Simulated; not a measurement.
# LiBe: what a guessed cell relaxes into, part 2 of 3

The task: take a trial cell of LiBe to zero force and stress.

DFT PBE, scalar-relativistic, plane waves, PAW.

### Step 3. A loose first relaxation

Contents of input.yaml:

```yaml
crystal:
  lattice:
    - [2.895284, 0.0, 0.0]
    - [0.0, 2.895284, 0.0]
    - [0.0, 0.0, 14.0]
  atoms:
    - { symbol: Li, position: [0.0, 0.0, 0.5] }
    - { symbol: Be, position: [0.5, 0.5, 0.5] }
  periodic: [true, true, false]
basis:
  ecutwfc: 420
kpoints:
  mp_grid: { grid: [6, 6, 1] }
hamiltonian:
  xc: pbe
scf:
  occupations: { method: gaussian, width: 0.1 }
  lower_state_search: "off"
output:
  forces: true
  stress: true
  eigenvalues: true
relax:
  adjacent_minimum: "off"
  f_tol: 0.04
  max_steps: 70
  cell: { stress_2d_tol: 0.16 }
```

Run with:

```console
dft run input.yaml --threads 1 --pin off --max-ram 2048MiB --backend cpu --events-out ev --progress --plain --runs-dir out
```

What it wrote:

```text
Warning: crystal.periodic: the lattice vector that does not repeat stood 0.000° off the slab's normal, 14.000 Å along it as the deck builds it. The run solves the slab on a vector along the normal, 23.800 Å long, with every atom where it was (on the deck's vector they left 14.00 Å outside them, and the widest stretch free of ions among them is 0.00 Å). A fractional position that the run reports is one of the run's cell, which starts as this one, and not of the deck's: it goes into a deck with that cell's vectors. The slab on that cell runs as it stands in a deck that lists each atom with its symbol and moment, types crystal.periodic and leaves out crystal.checkpoint, crystal.saddle_side, crystal.structure_sha256, crystal.space_group, crystal.setting, crystal.reduce_to_primitive, crystal.supercell, crystal.defects and each atom's wyckoff. Where those keys changed the vectors of the plane, lay the indices of each lattice_plane and lattice_line anew on these rows. Along the normal they count this vector already. An outside_sphere can name other atoms there (type this run's as sites). In the order of the run's atom list the slab is: crystal.lattice: [[2.895284, 0.0, 0.0], [0.0, 2.895284, 0.0], [0.0, 0.0, 23.8]]; position: [0.0, 0.0, 0.29411764705882354]; position: [0.5, 0.5, 0.29411764705882354];
Warning: RAYON_NUM_THREADS=1 ignored (pool sized by the plan → 1); use --threads N
crystal.periodic: the lattice vector that does not repeat stood 0.000° off the slab's normal, 14.000 Å along it as the deck builds it. The run solves the slab on a vector along the normal, 23.800 Å long, with every atom where it was (on the deck's vector they left 14.00 Å outside them, and the widest stretch free of ions among them is 0.00 Å). A fractional position that the run reports is one of the run's cell, which starts as this one, and not of the deck's: it goes into a deck with that cell's vectors. The slab on that cell runs as it stands in a deck that lists each atom with its symbol and moment, types crystal.periodic and leaves out crystal.checkpoint, crystal.saddle_side, crystal.structure_sha256, crystal.space_group, crystal.setting, crystal.reduce_to_primitive, crystal.supercell, crystal.defects and each atom's wyckoff. Where those keys changed the vectors of the plane, lay the indices of each lattice_plane and lattice_line anew on these rows. Along the normal they count this vector already. An outside_sphere can name other atoms there (type this run's as sites). In the order of the run's atom list the slab is: crystal.lattice: [[2.895284, 0.0, 0.0], [0.0, 2.895284, 0.0], [0.0, 0.0, 23.8]]; position: [0.0, 0.0, 0.29411764705882354]; position: [0.5, 0.5, 0.29411764705882354];
Engine: dft, x86_64-unknown-linux-gnu
Pseudopotentials: kind: paw
Pseudopotential: Li, paw, valence charge 3, recommended cutoff 420 eV (normal), Li.paw
Pseudopotential: Be, paw, valence charge 2, recommended cutoff 420 eV (normal), Be.paw
Functional definition: PBE
  parameter kappa = 0.804
  parameter beta = 0.06672455060314922
  exchange = pbe_x(kappa = kappa, mu = beta*pi^2/3)
  correlation = pbe_c(beta = beta)
Crystal: 2 atoms, lattice volume = 199.508 Å³
Basis set: ecut = 420 eV, 3891 PW (Γ), exchange–correlation on 40×40×320 points (8 copies of the dense FFT grid, shifted against one another)
Bands: 7, of which v1, the nominal top of the filled ones, is band 3 counted from 1 (2 counted from 0)
Symmetry: 16 space group operations
Space group: P4/mmm (ITA 123), of the structure as read, at distance tolerance 5.8e-5 Å
k-points: 10 of 36
Non-local potential: Li, projectors of the file, l = 0: 3, l = 1: 2, l = 2: 1
Non-local potential: Be, projectors of the file, l = 0: 2, l = 1: 2, l = 2: 1
PAW form: soft (Blöchl's): semilocal exchange-correlation on the pseudo side does not see the compensation charge
PAW one-centre angular grid: Li, 110 points (default); XC on 64 Gauss nodes
PAW one-centre angular grid: Be, 110 points (default); XC on 64 Gauss nodes
Initial density: superposition of atomic densities (neutral atoms: chi_scale 0, normalization atom), corrected by the library's trained network
Initial wavefunctions: pseudopotential atomic-orbital guess
Functional: x = pbe(κ = 0.804, μ = 0.2195149727645171), c = pbe(β = 0.06672455060314922)
SCF iter   1: F=—  HF=-294.378161 eV  |F-HF|=—  |Δ(HF+E_count)|=         —  Δρ=2.47e-3  dr2=4.06e-2  ethr=1.77e-3  ⟨swp⟩=8.9  Hψ=852  notcnv=0
preconditioner: auto → LDOS  [insulator: Δε(μ)=0.476 eV  Ē_g=6.686 eV  σ=0.100 eV  W_gap=0.50  n_scr=10 (ndim 8)  ℏωp=4.6 eV  f_vac=0.745  D(μ)=1.28/eV (n_scr^D=8)  ε∞_Penn≈1.5  β→1.0]
SCF iter   2: F=—  HF=-294.366597 eV  |F-HF|=—  |Δ(HF+E_count)|=   1.16e-2  Δρ=1.34e-3  dr2=3.78e-3  ethr=8.12e-4  ⟨swp⟩=3.1  Hψ=207  notcnv=0  defer=2
SCF iter   3: F=—  HF=-294.368298 eV  |F-HF|=—  |Δ(HF+E_count)|=   1.70e-3  Δρ=3.88e-4  dr2=9.59e-4  ethr=7.55e-5  ⟨swp⟩=2.6  Hψ=107  notcnv=0  defer=2
SCF iter   4: F=—  HF=-294.368276 eV  |F-HF|=—  |Δ(HF+E_count)|=   2.22e-5  Δρ=1.90e-4  dr2=9.86e-5  ethr=1.92e-5  ⟨swp⟩=2.5  Hψ=92  notcnv=0  defer=2
SCF iter   5: F=—  HF=-294.368372 eV  |F-HF|=—  |Δ(HF+E_count)|=   9.56e-5  Δρ=5.53e-5  dr2=8.52e-6  ethr=1.97e-6  ⟨swp⟩=2.2  Hψ=99  notcnv=0  defer=2
SCF iter   6: F=—  HF=-294.368373 eV  |F-HF|=—  |Δ(HF+E_count)|=   1.51e-6  Δρ=1.50e-5  dr2=6.40e-7  ethr=1.70e-7  ⟨swp⟩=2.1  Hψ=88  notcnv=0  defer=2
iter 7 did not close the SCF: its close was put off until two iterations running show no level that it waits for move by more than its bar (scf_convergence_deferred on its scf_iter line)
SCF iter   7: F=-294.368374 eV  HF=-294.368374 eV  |F-HF|=1.99e-8  |Δ(HF+E_count)|=   4.09e-7  Δρ=2.96e-6  dr2=2.83e-8  ethr=2.00e-9  ⟨swp⟩=11.2  Hψ=523  notcnv=0
iter 8 did not close the SCF: its close was put off until two iterations running show no level that it waits for move by more than its bar (scf_convergence_deferred on its scf_iter line)
SCF iter   8: F=-294.368374 eV  HF=-294.368374 eV  |F-HF|=3.50e-9  |Δ(HF+E_count)|=   2.22e-8  Δρ=4.06e-7  dr2=4.87e-10  ethr=5.67e-10  ⟨swp⟩=3.2  Hψ=299  notcnv=0
SCF iter   9: F=-294.368374 eV  HF=-294.368374 eV  |F-HF|=3.88e-10  |Δ(HF+E_count)|=   3.23e-9  Δρ=6.33e-8  dr2=1.66e-11  ethr=9.73e-12  ⟨swp⟩=2.8  Hψ=254  notcnv=0
SCF 1 converged in 9 iterations: F = -294.368374 eV  dr2 = 1.66e-11
relax step   1: F+E_penalty+E_count = -294.36837358 eV  Δ(F+E_penalty+E_count) = +0.000e0 eV  max|allowed force component| = 7.642e-31 eV/Å  Δτ_max = 0.0000 Å  P = +6.910 N/m  Ω = 199.508 Å³  fix = [c, alpha, beta]  reactions: c +0.000 N/m  (9 SCF iters, dr2 threshold 1.00e-7 eV, accepted)
Crystal: 2 atoms, lattice volume = 215.624 Å³
Basis set: ecut = 420 eV, 4127 PW (Γ), exchange–correlation on 40×40×320 points (8 copies of the dense FFT grid, shifted against one another)
Initial density: handed on by an earlier stage of this run
Initial wavefunctions: those handed on with the density
iter 1 solved again at ethr=5.08e-4 eV; its pass at ethr=3.10e-3 eV (dr2=2.54e-2 eV) is discarded
SCF iter   1: F=—  HF=-294.608119 eV  |F-HF|=—  |Δ(HF+E_count)|=         —  Δρ=1.92e-3  dr2=2.56e-2  ethr=5.08e-4  ⟨swp⟩=2.2  Hψ=839  notcnv=0
preconditioner: auto → LDOS  [insulator: Δε(μ)=0.438 eV  Ē_g=6.445 eV  σ=0.100 eV  W_gap=0.62  n_scr=10 (ndim 8)  ℏωp=4.4 eV  f_vac=0.769  D(μ)=1.82/eV (n_scr^D=8)  ε∞_Penn≈1.5  β→1.0]
SCF iter   2: F=—  HF=-294.599381 eV  |F-HF|=—  |Δ(HF+E_count)|=   8.74e-3  Δρ=8.41e-4  dr2=1.82e-3  ethr=5.08e-4  ⟨swp⟩=2.3  Hψ=121  notcnv=0
SCF iter   3: F=—  HF=-294.600536 eV  |F-HF|=—  |Δ(HF+E_count)|=   1.16e-3  Δρ=2.51e-4  dr2=3.53e-4  ethr=3.64e-5  ⟨swp⟩=2.3  Hψ=116  notcnv=0
SCF iter   4: F=—  HF=-294.600608 eV  |F-HF|=—  |Δ(HF+E_count)|=   7.24e-5  Δρ=1.32e-4  dr2=7.83e-5  ethr=7.07e-6  ⟨swp⟩=2.0  Hψ=88  notcnv=0
SCF iter   5: F=—  HF=-294.600771 eV  |F-HF|=—  |Δ(HF+E_count)|=   1.62e-4  Δρ=4.07e-5  dr2=5.18e-6  ethr=1.57e-6  ⟨swp⟩=2.0  Hψ=88  notcnv=0
iter 6 did not close the SCF: its close was put off until two iterations running show no level that it waits for move by more than its bar (scf_convergence_deferred on its scf_iter line)
SCF iter   6: F=-294.600774 eV  HF=-294.600774 eV  |F-HF|=2.36e-7  |Δ(HF+E_count)|=   3.30e-6  Δρ=7.46e-6  dr2=1.66e-7  ethr=4.00e-9  ⟨swp⟩=10.5  Hψ=526  notcnv=0
iter 7 did not close the SCF: its close was put off until two iterations running show no level that it waits for move by more than its bar (scf_convergence_deferred on its scf_iter line)
SCF iter   7: F=-294.600774 eV  HF=-294.600774 eV  |F-HF|=4.30e-9  |Δ(HF+E_count)|=   2.55e-7  Δρ=7.30e-7  dr2=1.72e-9  ethr=3.33e-9  ⟨swp⟩=4.4  Hψ=337  notcnv=0
SCF iter   8: F=-294.600774 eV  HF=-294.600774 eV  |F-HF|=4.00e-10  |Δ(HF+E_count)|=   4.21e-9  Δρ=7.99e-8  dr2=1.86e-11  ethr=3.44e-11  ⟨swp⟩=1.4  Hψ=247  notcnv=0
the search or the solves at the SCF's close seem to have found levels that the self-consistency loop had missed (the run counts 4). By its estimate they hold under 1e-12 electrons; where the run keeps them, the occupations were computed again with them
SCF 2 converged in 8 iterations: F = -294.600774 eV  dr2 = 1.86e-11
relax step   2: F+E_penalty+E_count = -294.60077432 eV  Δ(F+E_penalty+E_count) = -2.324e-1 eV  max|allowed force component| = 1.479e-31 eV/Å  Δτ_max = 0.0000 Å  P = +4.245 N/m  Ω = 215.624 Å³  energy of the carried Pulay correction = -1.650e-4 eV  fix = [c, alpha, beta]  reactions: c +0.000 N/m  (8 SCF iters, dr2 threshold 2.00e-7 eV, accepted)
Crystal: 2 atoms, lattice volume = 236.321 Å³
Basis set: ecut = 420 eV, 4631 PW (Γ), exchange–correlation on 40×40×320 points (8 copies of the dense FFT grid, shifted against one another)
iter 1 solved again at ethr=5.98e-4 eV; its pass at ethr=3.10e-3 eV (dr2=2.99e-2 eV) is discarded
SCF iter   1: F=—  HF=-294.771377 eV  |F-HF|=—  |Δ(HF+E_count)|=         —  Δρ=1.96e-3  dr2=3.01e-2  ethr=5.98e-4  ⟨swp⟩=1.9  Hψ=862  notcnv=0
preconditioner: auto → LDOS  [insulator: Δε(μ)=0.375 eV  Ē_g=6.066 eV  σ=0.100 eV  W_gap=0.70  n_scr=10 (ndim 8)  ℏωp=4.2 eV  f_vac=0.767  D(μ)=1.97/eV (n_scr^D=8)  ε∞_Penn≈1.5  β→1.0]
SCF iter   2: F=—  HF=-294.761305 eV  |F-HF|=—  |Δ(HF+E_count)|=   1.01e-2  Δρ=6.76e-4  dr2=3.06e-3  ethr=5.98e-4  ⟨swp⟩=2.1  Hψ=113  notcnv=0
SCF iter   3: F=—  HF=-294.762099 eV  |F-HF|=—  |Δ(HF+E_count)|=   7.94e-4  Δρ=1.70e-4  dr2=2.14e-4  ethr=6.12e-5  ⟨swp⟩=2.4  Hψ=118  notcnv=0
SCF iter   4: F=—  HF=-294.762162 eV  |F-HF|=—  |Δ(HF+E_count)|=   6.28e-5  Δρ=4.68e-5  dr2=6.01e-6  ethr=4.28e-6  ⟨swp⟩=2.1  Hψ=87  notcnv=0
SCF iter   5: F=—  HF=-294.762418 eV  |F-HF|=—  |Δ(HF+E_count)|=   2.57e-4  Δρ=1.48e-5  dr2=5.71e-7  ethr=1.20e-7  ⟨swp⟩=2.3  Hψ=98  notcnv=0
iter 6 did not close the SCF: its close was put off until two iterations running show no level that it waits for move by more than its bar (scf_convergence_deferred on its scf_iter line)
SCF iter   6: F=-294.762419 eV  HF=-294.762419 eV  |F-HF|=5.99e-8  |Δ(HF+E_count)|=   3.71e-7  Δρ=4.33e-6  dr2=4.28e-8  ethr=4.00e-9  ⟨swp⟩=9.8  Hψ=455  notcnv=0
iter 7 did not close the SCF: its close was put off until two iterations running show no level that it waits for move by more than its bar (scf_convergence_deferred on its scf_iter line)
SCF iter   7: F=-294.762419 eV  HF=-294.762419 eV  |F-HF|=1.08e-8  |Δ(HF+E_count)|=   5.41e-8  Δρ=9.07e-7  dr2=1.55e-9  ethr=8.57e-10  ⟨swp⟩=2.5  Hψ=266  notcnv=0
SCF iter   8: F=-294.762419 eV  HF=-294.762419 eV  |F-HF|=6.90e-10  |Δ(HF+E_count)|=   1.03e-8  Δρ=1.53e-7  dr2=8.06e-11  ethr=3.10e-11  ⟨swp⟩=2.3  Hψ=239  notcnv=0
SCF 3 converged in 8 iterations: F = -294.762419 eV  dr2 = 8.06e-11
relax step   3: F+E_penalty+E_count = -294.76241875 eV  Δ(F+E_penalty+E_count) = -1.616e-1 eV  max|allowed force component| = 1.602e-31 eV/Å  Δτ_max = 0.0000 Å  P = +1.874 N/m  Ω = 236.321 Å³  energy of the carried Pulay correction = -3.591e-4 eV  fix = [c, alpha, beta]  reactions: c +0.000 N/m  (8 SCF iters, dr2 threshold 2.00e-7 eV, accepted)
Crystal: 2 atoms, lattice volume = 254.866 Å³
Basis set: ecut = 420 eV, 5063 PW (Γ), exchange–correlation on 40×40×320 points (8 copies of the dense FFT grid, shifted against one another)
iter 1 solved again at ethr=3.18e-4 eV; its pass at ethr=3.10e-3 eV (dr2=1.59e-2 eV) is discarded
SCF iter   1: F=—  HF=-294.821632 eV  |F-HF|=—  |Δ(HF+E_count)|=         —  Δρ=1.36e-3  dr2=1.60e-2  ethr=3.18e-4  ⟨swp⟩=2.0  Hψ=860  notcnv=0
preconditioner: auto → LDOS  [insulator: Δε(μ)=0.238 eV  Ē_g=5.800 eV  σ=0.100 eV  W_gap=0.53  n_scr=10 (ndim 8)  ℏωp=4.0 eV  f_vac=0.761  D(μ)=1.48/eV (n_scr^D=6)  ε∞_Penn≈1.5  β→1.0]
SCF iter   2: F=—  HF=-294.815285 eV  |F-HF|=—  |Δ(HF+E_count)|=   6.35e-3  Δρ=4.74e-4  dr2=1.84e-3  ethr=3.18e-4  ⟨swp⟩=2.5  Hψ=104  notcnv=0
SCF iter   3: F=—  HF=-294.815562 eV  |F-HF|=—  |Δ(HF+E_count)|=   2.77e-4  Δρ=7.48e-5  dr2=2.65e-5  ethr=3.68e-5  ⟨swp⟩=2.1  Hψ=115  notcnv=0
SCF iter   4: F=—  HF=-294.815847 eV  |F-HF|=—  |Δ(HF+E_count)|=   2.86e-4  Δρ=1.59e-5  dr2=6.93e-7  ethr=5.31e-7  ⟨swp⟩=2.2  Hψ=91  notcnv=0
iter 5 did not close the SCF: its close was put off until two iterations running show no level that it waits for move by more than its bar (scf_convergence_deferred on its scf_iter line)
SCF iter   5: F=-294.815847 eV  HF=-294.815847 eV  |F-HF|=1.25e-8  |Δ(HF+E_count)|=   4.13e-7  Δρ=7.22e-6  dr2=1.53e-7  ethr=4.00e-9  ⟨swp⟩=9.7  Hψ=469  notcnv=0
SCF iter   6: F=-294.815847 eV  HF=-294.815847 eV  |F-HF|=2.90e-8  |Δ(HF+E_count)|=  1.89e-10  Δρ=1.68e-6  dr2=5.64e-9  ethr=3.06e-9  ⟨swp⟩=2.8  Hψ=255  notcnv=0
SCF 4 converged in 6 iterations: F = -294.815847 eV  dr2 = 5.64e-9
relax step   4: F+E_penalty+E_count = -294.81584749 eV  Δ(F+E_penalty+E_count) = -5.343e-2 eV  max|allowed force component| = 1.048e-31 eV/Å  Δτ_max = 0.0000 Å  P = +0.422 N/m  Ω = 254.866 Å³  energy of the carried Pulay correction = -5.182e-4 eV  fix = [c, alpha, beta]  reactions: c +0.000 N/m  (6 SCF iters, dr2 threshold 2.00e-7 eV, accepted)
Crystal: 2 atoms, lattice volume = 260.723 Å³
Basis set: ecut = 420 eV, 5183 PW (Γ), exchange–correlation on 40×40×320 points (8 copies of the dense FFT grid, shifted against one another)
iter 1 solved again at ethr=2.38e-5 eV; its pass at ethr=3.10e-3 eV (dr2=1.19e-3 eV) is discarded
SCF iter   1: F=—  HF=-294.819714 eV  |F-HF|=—  |Δ(HF+E_count)|=         —  Δρ=3.62e-4  dr2=1.17e-3  ethr=2.38e-5  ⟨swp⟩=1.8  Hψ=808  notcnv=0
preconditioner: auto → LDOS  [insulator: Δε(μ)=0.221 eV  Ē_g=5.710 eV  σ=0.100 eV  W_gap=0.52  n_scr=10 (ndim 8)  ℏωp=4.0 eV  f_vac=0.756  D(μ)=1.45/eV (n_scr^D=6)  ε∞_Penn≈1.5  β→1.0]
SCF iter   2: F=—  HF=-294.819249 eV  |F-HF|=—  |Δ(HF+E_count)|=   4.64e-4  Δρ=1.08e-4  dr2=8.50e-5  ethr=2.33e-5  ⟨swp⟩=1.8  Hψ=81  notcnv=0
SCF iter   3: F=—  HF=-294.819532 eV  |F-HF|=—  |Δ(HF+E_count)|=   2.83e-4  Δρ=2.13e-5  dr2=2.20e-6  ethr=1.70e-6  ⟨swp⟩=2.0  Hψ=87  notcnv=0
SCF iter   4: F=-294.819534 eV  HF=-294.819534 eV  |F-HF|=5.31e-8  |Δ(HF+E_count)|=   2.00e-6  Δρ=5.34e-6  dr2=8.84e-8  ethr=4.00e-9  ⟨swp⟩=10.1  Hψ=482  notcnv=0
SCF 5 converged in 4 iterations: F = -294.819534 eV  dr2 = 8.84e-8
relax step   5: F+E_penalty+E_count = -294.81953402 eV  Δ(F+E_penalty+E_count) = -3.687e-3 eV  max|allowed force component| = 4.437e-31 eV/Å  Δτ_max = 0.0000 Å  P = +0.072 N/m  Ω = 260.723 Å³  energy of the carried Pulay correction = -5.658e-4 eV  fix = [c, alpha, beta]  reactions: c +0.000 N/m  (4 SCF iters, dr2 threshold 2.00e-7 eV, accepted)
Basis set: ecut = 420 eV, 5183 PW (Γ), exchange–correlation on 48×48×320 points (8 copies of the dense FFT grid, shifted against one another)
Initial wavefunctions: pseudopotential atomic-orbital guess (no wavefunctions were taken with the density)
iter 1 solved again at ethr=1.03e-6 eV; its pass at ethr=3.10e-3 eV (dr2=5.17e-5 eV) is discarded
SCF iter   1: F=—  HF=-294.818948 eV  |F-HF|=—  |Δ(HF+E_count)|=         —  Δρ=2.22e-4  dr2=4.15e-6  ethr=1.03e-6  ⟨swp⟩=3.4  Hψ=1053  notcnv=0
preconditioner: auto → LDOS  [insulator: Δε(μ)=0.245 eV  Ē_g=5.748 eV  σ=0.100 eV  W_gap=0.55  n_scr=10 (ndim 8)  ℏωp=4.0 eV  f_vac=0.753  D(μ)=1.57/eV (n_scr^D=6)  ε∞_Penn≈1.5  β→1.0]
SCF iter   2: F=—  HF=-294.821716 eV  |F-HF|=—  |Δ(HF+E_count)|=   2.77e-3  Δρ=6.45e-6  dr2=3.86e-7  ethr=8.30e-8  ⟨swp⟩=2.5  Hψ=126  notcnv=0
SCF iter   3: F=—  HF=-294.821715 eV  |F-HF|=—  |Δ(HF+E_count)|=   8.50e-7  Δρ=2.42e-6  dr2=3.48e-8  ethr=7.71e-9  ⟨swp⟩=2.4  Hψ=100  notcnv=0
SCF iter   4: F=—  HF=-294.821716 eV  |F-HF|=—  |Δ(HF+E_count)|=   3.71e-7  Δρ=8.20e-7  dr2=2.02e-9  ethr=6.97e-10  ⟨swp⟩=2.2  Hψ=87  notcnv=0
SCF iter   5: F=—  HF=-294.821716 eV  |F-HF|=—  |Δ(HF+E_count)|=   6.52e-9  Δρ=3.59e-7  dr2=4.50e-10  ethr=4.10e-12  ⟨swp⟩=26.4  Hψ=621  notcnv=0
SCF iter   6: F=-294.821716 eV  HF=-294.821716 eV  |F-HF|=2.46e-10  |Δ(HF+E_count)|=  9.88e-10  Δρ=1.00e-7  dr2=3.18e-11  ethr=4.10e-12  ⟨swp⟩=5.5  Hψ=269  notcnv=0
SCF 6 converged in 6 iterations: F = -294.821716 eV  dr2 = 3.18e-11
relax step   6: F+E_penalty+E_count = -294.82171551 eV  Δ(F+E_penalty+E_count) = -2.181e-3 eV  max|allowed force component| = 3.944e-31 eV/Å  Δτ_max = 0.0000 Å  P = +0.101 N/m  Ω = 260.723 Å³  fix = [c, alpha, beta]  reactions: c +0.000 N/m  stress off target by 1.01e-1 N/m on what of the cell is left free  SCF on the basis re-selected at this cell (its energy is not comparable with the rows above)  (6 SCF iters)
basis re-selected at this cell: Δ(F+E_penalty+E_count) = -2.181e-3 eV, ΔP = +0.028 N/m vs the last step (what re-selecting the basis moved, of the pressure what is left beyond the Pulay correction that the steps carried, after the strain that the cell walked since its last selection, with what the two solves' SCF thresholds leave and, on support functions, any second-order correction that the steps lacked; it is no measure of the basis error at this ecutwfc). The dense FFT grid was sized anew with the basis: this SCF ran on 24×24×160 points, the steps before it on 20×20×160, so part of this shift can come from that change (see relax.cell in the input reference). This SCF's stress stands 1.01e-1 N/m from its target on what of the cell is left free (relax.cell.stress_2d_tol is 1.60e-1 N/m) and its largest allowed force component is 3.94e-31 eV/Å (relax.f_tol is 4.00e-2 eV/Å): within both
SCF converged after 6 iterations
Free energy (F): -294.821716 eV
Harris-Foulkes:  -294.821716 eV  (|F-HF|=2.46e-10)
Internal energy: -294.813869 eV  (E = F + TS)
E sigma→0 (E₀):  -294.817792 eV
Entropy (-TS):   -0.007847 eV (-3.923 meV/atom)
Fermi energy:    -4.094466 eV
--- Per-component energies (eV) ---
  E_band       = -118.469069
  E_kinetic    = 36.425732
  E_local      = -1232.820205  (includes V_loc(G=0)·N_el)
  E_nonlocal   = -27.396943
  E_hartree    = 574.608013
  E_xc         = -26.792685
  E_vxc        = -29.741723  (∫ρ·V_xc dr)
  E_paw        = -80.636429  (= ΣΔE_a)
  E_vpaw       = -14.151973  (= ΣTr[D̂ρ^β])
  E_aug_tail   = 0.000014  (compensation charges beyond the density's cutoff)
  E_ewald      = 461.798635
  E_smearing   = -0.007847  (= −TS)
  E_closure    = -0.000000  (closes the sum)
  Σ components = -294.821716   (vs F -294.821716, Δ=0.00e0)
--- Forces (eV/Å), atoms counted from 1 ---
  atom   1  Li     0.00000000     0.00000000     0.00000000
  atom   2  Be     0.00000000    -0.00000000     0.00000000
  max |Σ_I F_I| component: 7.89e-31 eV/Å
--- 2D stress c σ (N/m, compression-positive) ---
        0.100793       0.000000       0.000000
        0.000000       0.100793       0.000000
        0.000000       0.000000       0.000000
  P = ½ c Tr σ = 0.1008 N/m
--- Band table (eV; the first three rows and the last of 10) ---
  k-point 0: bands = ["-49.8830", "-8.4031", "-4.5682", "-0.6689 (-0.6716°)", "-0.2320", "-0.2320", "-0.1331"]
  k-point 1: bands = ["-49.8823", "-8.1570", "-4.2115", "-1.6985", "-0.2987 (-0.3013°)", "0.0814", "0.2403"]
  k-point 2: bands = ["-49.8808", "-7.4527", "-3.8264", "-3.1773", "0.7926 (0.7905°)", "0.9260", "1.1547"]
  k-point 9: bands = ["-49.8771", "-4.7991", "-4.7991", "-3.3784", "-0.2700", "1.9005", "2.7502"]
  ° read free of the cell's end (the report's vacuum.weakly_bound_levels)
--- Relaxed structure (5 steps of the walk, 5 accepted, 1 SCFs on fresh bases) ---
  F+E_penalty+E_count = -294.82171551 eV   max|allowed force component| = 3.944e-31 eV/Å   (the final SCF, on the basis selected at the relaxed cell)
  cell:  # Å, volume = 260.7229 Å³
    - [3.309795339640221, 1.9085720186254926e-33, 0.0]
    - [1.9085720186254926e-33, 3.309795339640221, 0.0]
    - [0.0, 0.0, 23.8]
  atoms:
    - { symbol: Li, position: [6.236207995012927e-35, -4.1574719966756154e-36, 0.29411764705882354] }
    - { symbol: Be, position: [0.5000000000000001, 0.5000000000000001, 0.29411764705882354] }
```

Wall time 8.4 s (1 thread of Intel Xeon Platinum 8488C (Sapphire Rapids), shared host); peak memory 0.46 GiB.

Step by step:

```
step  energy from step 1 (eV/cell)  largest force component (eV/Å)  area (Å²)
   1                        0.0000                          0.0000      8.383
   2                       -0.2324                          0.0000      9.060
   3                       -0.3940                          0.0000      9.929
   4                       -0.4475                          0.0000     10.709
   5                       -0.4512                          0.0000     10.955
   6                       -0.4533                          0.0000     10.955
```

Step 1 is the start. The plane-wave basis is chosen anew at step 6, where the geometry repeats and the energy can jump. The program itself set the box along c to 23.8 Å, to cut off the images.

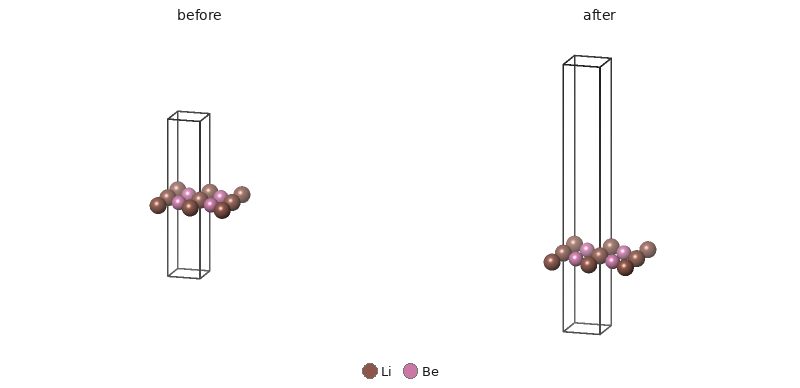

The sheet before (left) and after (right) the relaxation, at one scale.

```csv
,before,after
a (Å),2.895,3.310
b (Å),2.895,3.310
γ (°),90.0,90.0
area (Å²/atom),4.19,5.48
thickness between outermost nuclei (Å),0.00,0.00
shortest distance (Å),2.047,2.340
layer group,p4/mmm (No. 61),p4/mmm (No. 61)
```

(Continued in part 3 of 3.)
